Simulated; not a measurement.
# What a change does: single-point calculation on P2S

System: P2S.
Method of run A: RHF-CCSD(T), frozen core/def2-TZVPP.

The geometry comes from this level: PBE0-D4/def2-TZVP. Text and figures count atoms from 1; the logs count them from 0 in places.

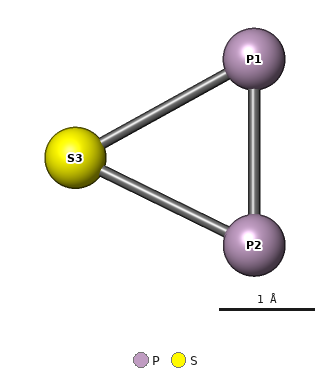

Figure 1. The structure as given in the input (ball-and-stick view, seen at a tilt; atoms are numbered from 1 in the order of the input).

**Input file, run A**
```yaml
crystal:
  periodic: [false, false, false]
  atoms:
    - {symbol: P, position_ang: [0.392309, 0.343255, -1.058013]}
    - {symbol: P, position_ang: [-1.162629, 0.129843, 0.151659]}
    - {symbol: S, position_ang: [0.770330, -0.473098, 0.906354]}
basis:
  gaussian: {orbitals: def2-TZVPP, initial_orbitals: start.molden}
correlation: {method: ccsd_t}
scf: {omitted_lower_state_checks: [starts]}
output: {orbitals: {seedname: orbitals}}
```

Command:
```bash
dft run in.yaml --threads 4 --pin off --events-out ev --progress --plain --max-ram 3916MiB
```

Hardware: 4 threads of Arm Neoverse V1, 23 GiB of memory available, shared host.

**Output (run A)**
```
Functional definition: HF
  exchange = exact_x
  correlation = 0
these checks for a lower state are left out or cut short: starts
747 factors; integrals over basis functions are off by at most 6.4e-4 eV
mean field evaluation 1: about -29360.3817 eV, gradient 3.4e1 eV
mean field evaluation 2: about -29360.9450 eV, gradient 7.6e-1 eV
mean field evaluation 4: about -29361.6195 eV, gradient 2.9e-2 eV
mean field evaluation 8: about -29361.6203 eV, gradient 2.9e-6 eV
mean field evaluation 16: about -29357.0206 eV, gradient 1.3e0 eV
mean field evaluation 32: about -29357.0712 eV, gradient 1.2e-4 eV
mean field -29361.62030516 eV, -1079.0196441937 hartree, gradient 3.9e-6 eV, S^2 0.000000; 0 other end points of the search recorded, 0 dependent functions left out; unrestricted orbitals would lower it
15 core orbitals not correlated: weight in the atoms' cores, before any rotation towards them, 1.000 or more for the frozen orbitals, at most 0.000 for the correlated occupied ones
reference -29361.62030516 eV, -1079.0196441937 hartree; 8, 8 occupied and 103, 103 virtual orbitals, 747 factors
second order -12.38675612 eV of doubles, -0.00000000 eV of singles
cycle   1  -12.51345541 eV  change   -1.3e-1 eV  update   1.1e-1
cycle   2  -12.96542008 eV  change   -4.5e-1 eV  update   3.8e-2
cycle   3  -13.06983851 eV  change   -1.0e-1 eV  update   1.8e-2
cycle   4  -13.06357101 eV  change    6.3e-3 eV  update   5.2e-3
cycle   5  -13.06480083 eV  change   -1.2e-3 eV  update   2.2e-3
cycle   6  -13.06506956 eV  change   -2.7e-4 eV  update   5.9e-4
cycle   7  -13.06479921 eV  change    2.7e-4 eV  update   1.9e-4
cycle   8  -13.06487010 eV  change   -7.1e-5 eV  update   7.1e-5
cycle   9  -13.06486178 eV  change    8.3e-6 eV  update   2.6e-5
cycle  10  -13.06483872 eV  change    2.3e-5 eV  update   9.5e-6
cycle  11  -13.06484625 eV  change   -7.5e-6 eV  update   3.7e-6
perturbative correction -0.91209330 eV, -0.0335188104 hartree
Total energy: -29375.59724471 eV, -1079.5332872480 hartree
Checks for a lower state left out: starts
```

For run B the input was changed thus:
```diff
+total_charge: 1
+magnetization: {spin_polarized: true, initial_magnetization: 1}
-scf: {omitted_lower_state_checks: [starts]}
+scf: {omitted_lower_state_checks: [starts, cluster_reference]}
```

Predict how the results change.

The two differ by one electron: at this geometry, removing it changes the energy by 8.23 eV. The HOMO goes from −8.17 to −15.80 eV. The LUMO goes from −0.11 to −6.38 eV.

**Output (run B)**
```
Functional definition: HF
  exchange = exact_x
  correlation = 0
these checks for a lower state are left out or cut short: starts, cluster_reference
747 factors; integrals over basis functions are off by at most 6.4e-4 eV
mean field evaluation 1: about -29353.7294 eV, gradient 2.4e1 eV
mean field evaluation 2: about -29354.3401 eV, gradient 8.6e-1 eV
mean field evaluation 4: about -29354.3761 eV, gradient 3.1e-1 eV
mean field evaluation 8: about -29354.3796 eV, gradient 5.6e-3 eV
mean field -29354.37963579 eV, -1078.7535545021 hartree, gradient 9.5e-6 eV, S^2 0.829222; 0 other end points of the search recorded, 0 dependent functions left out
15 core orbitals not correlated: weight in the atoms' cores, before any rotation towards them, 1.000 or more for the frozen orbitals, at most 0.000 for the correlated occupied ones
reference -29354.37963579 eV, -1078.7535545021 hartree; 8, 7 occupied and 103, 104 virtual orbitals, 747 factors
second order -11.23044730 eV of doubles, -0.00000000 eV of singles
cycle   1  -11.54268481 eV  change   -3.1e-1 eV  update   1.1e-1
cycle   2  -11.99744676 eV  change   -4.5e-1 eV  update   4.2e-2
cycle   3  -12.12143729 eV  change   -1.2e-1 eV  update   2.8e-2
cycle   4  -12.12850602 eV  change   -7.1e-3 eV  update   1.6e-2
cycle   5  -12.13426598 eV  change   -5.8e-3 eV  update   8.7e-3
cycle   6  -12.13757233 eV  change   -3.3e-3 eV  update   4.6e-3
cycle   7  -12.13844239 eV  change   -8.7e-4 eV  update   2.5e-3
cycle   8  -12.14010758 eV  change   -1.7e-3 eV  update   1.5e-3
cycle   9  -12.13997569 eV  change    1.3e-4 eV  update   7.7e-4
cycle  10  -12.13981855 eV  change    1.6e-4 eV  update   2.4e-4
cycle  11  -12.13999278 eV  change   -1.7e-4 eV  update   1.1e-4
cycle  12  -12.13995503 eV  change    3.8e-5 eV  update   5.2e-5
cycle  13  -12.13997094 eV  change   -1.6e-5 eV  update   2.5e-5
cycle  14  -12.13994601 eV  change    2.5e-5 eV  update   1.2e-5
cycle  15  -12.13994086 eV  change    5.1e-6 eV  update   4.9e-6
perturbative correction -0.85133274 eV, -0.0312859010 hartree
Total energy: -29367.37090938 eV, -1079.2309750009 hartree
Checks for a lower state left out: starts, cluster_reference
```

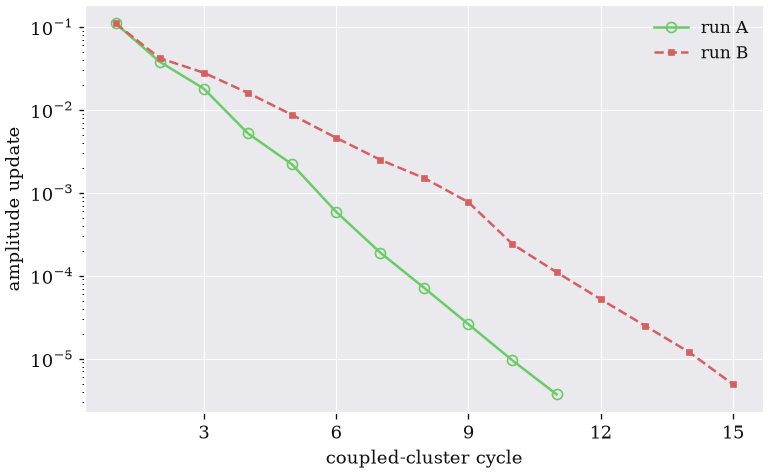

Figure 2. Convergence of the two runs: amplitude update against the coupled-cluster cycle. Run A takes 11 cycles in all, and run B takes 15.

**The two runs side by side**

```csv
quantity,run A,run B
outcome,converged,converged
total energy (hartree),−1079.533287,−1079.230975
HOMO (eV),−8.17,−15.80
LUMO (eV),−0.11,−6.38
⟨S²⟩,–,0.829
wall time (shared host),2 s,5.5 s
```
